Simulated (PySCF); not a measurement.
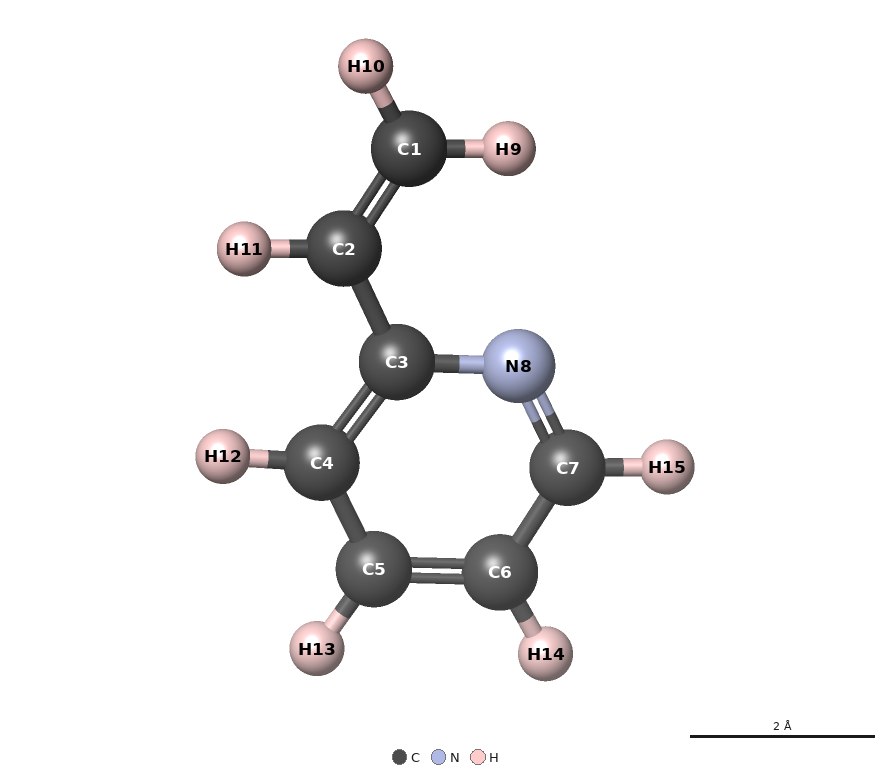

Orthographic view with a scale bar. The geometry was computed by an optimisation with PBE0-D3(BJ)/def2-SVP. No frequency run is at hand to confirm it as a minimum.

Give an XYZ file in the frame of the picture: x to the right, y up, z towards the viewer, origin at the mean of the atomic positions.

```xyz
15
C7H7N
C   -0.12   2.66   0.99
C   -0.83   1.57   0.69
C   -0.25   0.33   0.16
C   -1.08  -0.77  -0.13
C   -0.50  -1.93  -0.64
C    0.87  -1.96  -0.84
C    1.61  -0.82  -0.52
N    1.07   0.29  -0.04
H    0.96   2.66   0.84
H   -0.59   3.56   1.38
H   -1.92   1.57   0.84
H   -2.15  -0.70   0.04
H   -1.13  -2.80  -0.87
H    1.37  -2.85  -1.23
H    2.70  -0.81  -0.67
```

Cost: the PBE0-D3(BJ)/def2-SVP geometry optimisation behind this (15 atoms in its input) took 25 s on one thread (processor not recorded).
